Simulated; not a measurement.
# Nudged elastic band, with input and output: GaBNH5

GaBNH5, computed with RKS B3LYP-D4/def2-SVP.

It belongs to a series of runs on one base structure; here: band between the two ends.

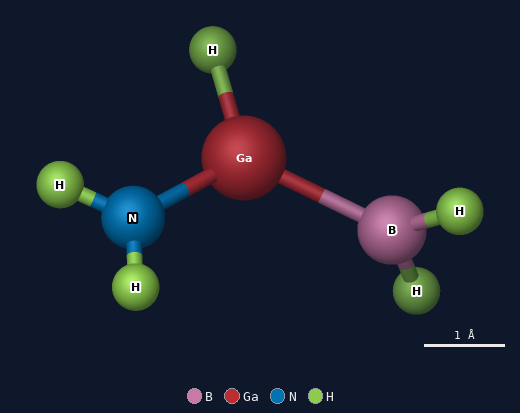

*The structure as given in the input (ball-and-stick view, seen at a tilt). Sticks mark near contacts.*

**The input**
```yaml
crystal:
  periodic: [false, false, false]
  atoms:
    - { symbol: B, position_ang: [-0.776132, 0.886228, -1.331179] }
    - { symbol: Ga, position_ang: [-0.286244, 0.19131, 0.571507] }
    - { symbol: "N", position_ang: [1.027171, -1.052678, 0.824556] }
    - { symbol: H, position_ang: [-1.631492, 0.362024, -2.005558] }
    - { symbol: H, position_ang: [-0.250226, 1.861546, -1.814246] }
    - { symbol: H, position_ang: [-0.958444, 0.638118, 1.926195] }
    - { symbol: H, position_ang: [1.289316, -1.410662, 1.737432] }
    - { symbol: H, position_ang: [1.586041, -1.475897, 0.091283] }
basis:
  gaussian: { orbitals: def2-SVP }
hamiltonian:
  xc: b3lyp
  dispersion: d4
neb:
  order_check: false
  images: 5
  f_tol: 0.05
  max_iterations: 60
  final_atoms:
    - { symbol: B, position_ang: [-1.14123278, 1.16715417, -0.69217708] }
    - { symbol: Ga, position_ang: [0.2474663, -0.11821217, 0.15922155] }
    - { symbol: "N", position_ang: [1.37912756, -1.3812803, 0.84110437] }
    - { symbol: H, position_ang: [-1.59950419, 0.39147223, -1.52111682] }
    - { symbol: H, position_ang: [-0.47760484, 2.08151423, -1.13948572] }
    - { symbol: H, position_ang: [-1.88186695, 1.42107904, 0.23996611] }
    - { symbol: H, position_ang: [1.93024622, -1.26674098, 1.68849737] }
    - { symbol: H, position_ang: [1.54335867, -2.29499721, 0.42398022] }
  initial_path:
    images:
      - { positions_ang: [[-0.776132, 0.886228, -1.331179], [-0.286244, 0.19131, 0.571507], [1.027171, -1.052678, 0.824556], [-1.631492, 0.362024, -2.005558], [-0.250226, 1.861546, -1.814246], [-0.958444, 0.638118, 1.926195], [1.289316, -1.410662, 1.737432], [1.586041, -1.475897, 0.091283]] }
      - { positions_ang: [[-0.79144733, 0.89598206, -1.20595485], [-0.23267189, 0.18606694, 0.67073929], [1.04109211, -1.10231006, 0.84417421], [-1.49882281, 0.29845126, -1.92426041], [-0.41846183, 1.92302744, -1.62683064], [-0.99870937, 0.81961005, 1.4328928], [1.37105412, -1.46875783, 1.72442215], [1.527957, -1.55208086, 0.08480745]] }
      - { positions_ang: [[-0.80676266, 0.90573611, -1.0807307], [-0.17909978, 0.18082388, 0.76997157], [1.05501323, -1.15194212, 0.86379243], [-1.36615361, 0.23487853, -1.84296282], [-0.58669767, 1.98450889, -1.43941529], [-1.03897474, 1.00110209, 0.9395906], [1.45279223, -1.52685366, 1.71141231], [1.46987301, -1.62826472, 0.0783319]] }
      - { positions_ang: [[-0.82207798, 0.91549017, -0.95550654], [-0.12552768, 0.17558082, 0.86920386], [1.06893434, -1.20157418, 0.88341064], [-1.23348442, 0.17130579, -1.76166523], [-0.7549335, 2.04599033, -1.25199993], [-1.07924011, 1.18259414, 0.4462884], [1.53453035, -1.58494948, 1.69840246], [1.41178901, -1.70444859, 0.07185636]] }
      - { positions_ang: [[-0.92846292, 0.99937817, -0.86773006], [-0.00119635, 0.07764982, 0.63254309], [1.17233208, -1.26147622, 0.86930855], [-1.35549101, 0.2446946, -1.68148243], [-0.66249061, 2.05783163, -1.2144952], [-1.34678239, 1.26208911, 0.3775143], [1.66643564, -1.47887998, 1.69510076], [1.45564556, -1.90129813, 0.18923098]] }
      - { positions_ang: [[-1.03484785, 1.08326617, -0.77995357], [0.12313498, -0.02028117, 0.39588232], [1.27572982, -1.32137826, 0.85520646], [-1.4774976, 0.31808342, -1.60129962], [-0.57004772, 2.06967293, -1.17699046], [-1.61432467, 1.34158407, 0.30874021], [1.79834093, -1.37281048, 1.69179907], [1.49950212, -2.09814767, 0.3066056]] }
      - { positions_ang: [[-1.14123278, 1.16715417, -0.69217708], [0.2474663, -0.11821217, 0.15922155], [1.37912756, -1.3812803, 0.84110437], [-1.59950419, 0.39147223, -1.52111682], [-0.47760484, 2.08151423, -1.13948572], [-1.88186695, 1.42107904, 0.23996611], [1.93024622, -1.26674098, 1.68849737], [1.54335867, -2.29499721, 0.42398022]] }
```

Hardware: 2 threads of Arm Neoverse V1, 24 GiB of memory available, shared host.

Launch command:
```bash
dft run input.yaml --threads 2 --pin off --max-ram 3072MiB --backend cpu --events-out ev --progress --plain --runs-dir out
```

**The program's output**
```
Engine: dft, aarch64-unknown-linux-gnu
Functional definition: B3LYP
  parameter a0 = 0.2
  parameter ax = 0.72
  parameter ac = 0.81
  exchange = (1 - a0 - ax)*slater_x + ax*b88_x + a0*exact_x
  correlation = (1 - ac)*vwn_rpa_c + ac*lyp_c
935 factors; integrals over basis functions are off by at most 2.8e-4 eV
mean field evaluation 1: about -54610.1691 eV, gradient 6.3e1 eV
mean field evaluation 2: about -54578.3137 eV, gradient 1.2e2 eV
mean field evaluation 4: about -54617.9644 eV, gradient 7.1e0 eV
mean field evaluation 8: about -54618.0623 eV, gradient 4.4e-1 eV
mean field evaluation 16: about -54618.0628 eV, gradient 2.5e-5 eV
mean field -54618.06278033 eV, -2007.1767857246 hartree, gradient 2.5e-5 eV, S^2 0.000000; 0 other end points of the search recorded, 0 dependent functions left out
the calculation of the forces begins
reference -54618.06303593 eV, -2007.1767951175 hartree; 24, 24 occupied and 61, 61 virtual orbitals, 935 factors
935 factors; integrals over basis functions are off by at most 7.7e-4 eV
mean field evaluation 32: about -54618.8089 eV, gradient 2.2e-5 eV
mean field -54618.80892750 eV, -2007.2042061272 hartree, gradient 2.2e-5 eV, S^2 0.000000; 0 other end points of the search recorded, 0 dependent functions left out
[... from here on the field's lines of each further geometry are left out, up to the last ...]
NEB iter   1: max|band force component| = 8.222e0 eV/Å  barrier→ = 3.4134 eV  barrier← = 4.1478 eV  Δτ_max = 0.1896 Å  (190 SCF iters)
NEB iter   2: max|band force component| = 3.652e0 eV/Å  barrier→ = 2.6464 eV  barrier← = 3.3807 eV  Δτ_max = 0.2000 Å  (162 SCF iters)
NEB iter   3: max|band force component| = 2.770e0 eV/Å  barrier→ = 1.7463 eV  barrier← = 2.4806 eV  Δτ_max = 0.2000 Å  (158 SCF iters)
NEB iter   4: max|band force component| = 1.397e0 eV/Å  barrier→ = 1.2239 eV  barrier← = 1.9582 eV  Δτ_max = 0.1967 Å  (147 SCF iters)
NEB iter   5: max|band force component| = 1.136e0 eV/Å  barrier→ = 0.7726 eV  barrier← = 1.5069 eV  Δτ_max = 0.1991 Å  (147 SCF iters)
NEB iter   6: max|band force component| = 6.015e-1 eV/Å  barrier→ = 0.4475 eV  barrier← = 1.1818 eV  Δτ_max = 0.1868 Å  (144 SCF iters)
NEB iter   7: max|band force component| = 3.623e-1 eV/Å  barrier→ = 0.3368 eV  barrier← = 1.0711 eV  CI = image 2  Δτ_max = 0.2000 Å  (144 SCF iters)
NEB iter   8: max|band force component| = 6.954e-1 eV/Å  barrier→ = 0.4215 eV  barrier← = 1.1558 eV  CI = image 2  Δτ_max = 0.1005 Å  (144 SCF iters)
NEB iter   9: max|band force component| = 3.350e-1 eV/Å  barrier→ = 0.4160 eV  barrier← = 1.1503 eV  CI = image 2  Δτ_max = 0.0505 Å  (140 SCF iters)
NEB iter  10: max|band force component| = 2.167e-1 eV/Å  barrier→ = 0.4100 eV  barrier← = 1.1444 eV  CI = image 2  Δτ_max = 0.0500 Å  (143 SCF iters)
NEB iter  11: max|band force component| = 9.301e-2 eV/Å  barrier→ = 0.4076 eV  barrier← = 1.1419 eV  CI = image 2  Δτ_max = 0.0306 Å  (147 SCF iters)
NEB iter  12: max|band force component| = 6.584e-2 eV/Å  barrier→ = 0.4067 eV  barrier← = 1.1410 eV  CI = image 2  Δτ_max = 0.0329 Å  (143 SCF iters)
the calculation of the forces begins
reference -54618.80876241 eV, -2007.2042000602 hartree; 24, 24 occupied and 61, 61 virtual orbitals, 935 factors
935 factors; integrals over basis functions are off by at most 3.8e-4 eV
mean field evaluation 608: about -54617.4780 eV, gradient 7.7e0 eV
mean field -54617.65730087 eV, -2007.1618846293 hartree, gradient 8.9e-5 eV, S^2 0.000000; 1 other end points of the search recorded, 0 dependent functions left out
the calculation of the forces begins
reference -54617.65755063 eV, -2007.1618938076 hartree; 24, 24 occupied and 61, 61 virtual orbitals, 935 factors
NEB iter  13: max|band force component| = 4.324e-2 eV/Å  barrier→ = 0.4064 eV  barrier← = 1.1408 eV  CI = image 2  Δτ_max = 0.0000 Å  (279 SCF iters)
```

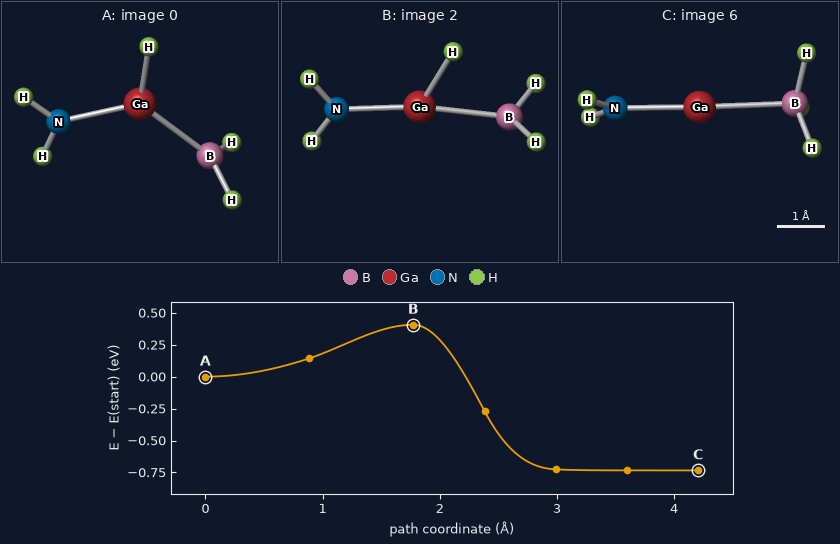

*Images of the last band (counted from 0; ball-and-stick, seen at a tilt) above the energy along the path; the line is a cubic interpolation that uses the forces.*

The highest image is number 2, 0.406 eV above the start and 1.141 eV above the end (the climbing image); the end lies 0.734 eV below the start. The path is 4.21 Å long. The band converged in 13 iterations.

```
Total energy: -54617.85293387 eV, -2007.1690740092 hartree
Atom 0 at    -0.871140     0.988935    -1.275871 Å, force    -0.006684     0.001853     0.012012 eV/Å
Atom 1 at     0.129080    -0.113447     0.017074 Å, force    -0.007025     0.007102    -0.016988 eV/Å
Atom 2 at     1.210957    -1.218745     0.935976 Å, force    -0.002227    -0.001007     0.016817 eV/Å
Atom 3 at    -1.942513     0.582935    -1.648060 Å, force     0.004920    -0.001676     0.000138 eV/Å
Atom 4 at    -0.586461     2.156704    -1.350699 Å, force     0.002788     0.004944    -0.005351 eV/Å
Atom 5 at    -1.036426     0.733680     0.866753 Å, force    -0.004220    -0.002226    -0.003004 eV/Å
Atom 6 at     1.146366    -1.359120     1.938372 Å, force     0.008082    -0.000937    -0.002598 eV/Å
Atom 7 at     1.950127    -1.770952     0.516446 Å, force     0.004366    -0.008053    -0.001026 eV/Å
Dipole moment:     0.368672    -0.345858     0.148363 e Å
this run last wrote the band of iteration 13 to [file]
```

**The last band as extended XYZ (Å, eV, eV/Å)**
```
8
Properties=species:S:1:pos:R:3:forces:R:3 image=0 energy=-54618.25909
B    -0.7761    0.8862   -1.3312   -0.0025   0.0019  -0.0070
Ga   -0.2862    0.1913    0.5715   -0.0006   0.0001   0.0057
N     1.0272   -1.0527    0.8246    0.0014  -0.0014  -0.0025
H    -1.6315    0.3620   -2.0056    0.0013  -0.0004   0.0014
H    -0.2502    1.8615   -1.8142    0.0009  -0.0014   0.0019
H    -0.9584    0.6381    1.9262   -0.0001   0.0005   0.0009
H     1.2893   -1.4107    1.7374   -0.0019   0.0011   0.0003
H     1.5860   -1.4759    0.0913    0.0016  -0.0004  -0.0008
8
Properties=species:S:1:pos:R:3:forces:R:3 image=1 energy=-54618.11531
B    -0.8274    0.9427   -1.3792    0.0165  -0.0112  -0.0301
Ga   -0.0835    0.0336    0.2996   -0.0828   0.0615   0.0960
N     1.1457   -1.1624    0.8981   -0.0183   0.0163  -0.0073
H    -1.8445    0.5365   -1.8877    0.0422  -0.0161  -0.0943
H    -0.4725    2.0602   -1.6673    0.0344  -0.0225  -0.0988
H    -0.9508    0.6520    1.4805    0.0165  -0.0502   0.2262
H     1.2099   -1.3660    1.8907    0.0277  -0.0173  -0.0261
H     1.8230   -1.6967    0.3654   -0.0362   0.0395  -0.0657
8
Properties=species:S:1:pos:R:3:forces:R:3 image=2 energy=-54617.85268
B    -0.8711    0.9889   -1.2759   -0.0067   0.0019   0.0120
Ga    0.1291   -0.1134    0.0171   -0.0070   0.0071  -0.0170
N     1.2110   -1.2187    0.9360   -0.0022  -0.0010   0.0168
H    -1.9425    0.5829   -1.6481    0.0049  -0.0017   0.0001
H    -0.5865    2.1567   -1.3507    0.0028   0.0049  -0.0054
H    -1.0364    0.7337    0.8668   -0.0042  -0.0022  -0.0030
H     1.1464   -1.3591    1.9384    0.0081  -0.0009  -0.0026
H     1.9501   -1.7710    0.5164    0.0044  -0.0081  -0.0010
8
Properties=species:S:1:pos:R:3:forces:R:3 image=3 energy=-54618.52866
B    -0.9921    1.0481   -0.9508   -0.4509   0.0827   1.0917
Ga    0.2872   -0.1929   -0.1592    0.5421  -0.2852  -0.6315
N     1.2367   -1.2457    0.9436    0.0459  -0.0488   0.0508
H    -1.8957    0.5715   -1.6007    0.0576  -0.1103   0.2761
H    -0.5965    2.1653   -1.1943    0.0557  -0.0997   0.2649
H    -1.1738    0.8326    0.4919   -0.3376   0.6023  -1.3285
H     1.1273   -1.4144    1.9351    0.0111  -0.0385   0.1226
H     2.0069   -1.7646    0.5344    0.0761  -0.1025   0.1538
8
Properties=species:S:1:pos:R:3:forces:R:3 image=4 energy=-54618.98522
B    -1.1071    1.1188   -0.7770   -0.0444   0.0211   0.0050
Ga    0.3435   -0.2077   -0.1578    0.0228  -0.0241   0.0106
N     1.3437   -1.3399    0.8688    0.0008   0.0066  -0.0093
H    -1.8224    0.5201   -1.5527    0.0085  -0.0057   0.0004
H    -0.5566    2.1310   -1.1536    0.0116  -0.0049   0.0053
H    -1.5283    1.1562    0.3838   -0.0201   0.0267  -0.0171
H     1.2143   -1.4726    1.8698    0.0245  -0.0153  -0.0248
H     2.1128   -1.9060    0.5187   -0.0038  -0.0045   0.0299
8
Properties=species:S:1:pos:R:3:forces:R:3 image=5 energy=-54618.99308
B    -1.1280    1.1591   -0.7257   -0.0081  -0.0010   0.0052
Ga    0.2840   -0.1514    0.0460   -0.0002  -0.0034   0.0006
N     1.3623   -1.3869    0.8537    0.0043   0.0009   0.0104
H    -1.7252    0.4357   -1.5045    0.0008   0.0013  -0.0015
H    -0.4955    2.0800   -1.2018    0.0053  -0.0008  -0.0023
H    -1.7279    1.3984    0.3134    0.0016  -0.0001  -0.0027
H     1.5614   -1.4114    1.8515   -0.0002  -0.0024  -0.0071
H     1.8687   -2.1235    0.3675   -0.0036   0.0054  -0.0026
8
Properties=species:S:1:pos:R:3:forces:R:3 image=6 energy=-54618.99344
B    -1.1412    1.1672   -0.6922   -0.0084  -0.0104  -0.0060
Ga    0.2475   -0.1182    0.1592    0.0013  -0.0003   0.0036
N     1.3791   -1.3813    0.8411   -0.0081  -0.0068  -0.0118
H    -1.5995    0.3915   -1.5211    0.0020   0.0016   0.0029
H    -0.4776    2.0815   -1.1395    0.0064   0.0077  -0.0013
H    -1.8819    1.4211    0.2400    0.0002   0.0010   0.0031
H     1.9302   -1.2667    1.6885    0.0044  -0.0013   0.0022
H     1.5434   -2.2950    0.4240    0.0022   0.0086   0.0074
```

**Summary**

```tsv
quantity	value
outcome	converged
highest image above the start	0.406 eV
highest image above the end	1.141 eV
wall time	2 min (CPU time 3.9 min)
peak memory	0.17 GiB
```

**Remarks**

Whether the highest image is a saddle point, and of what order, was not checked.
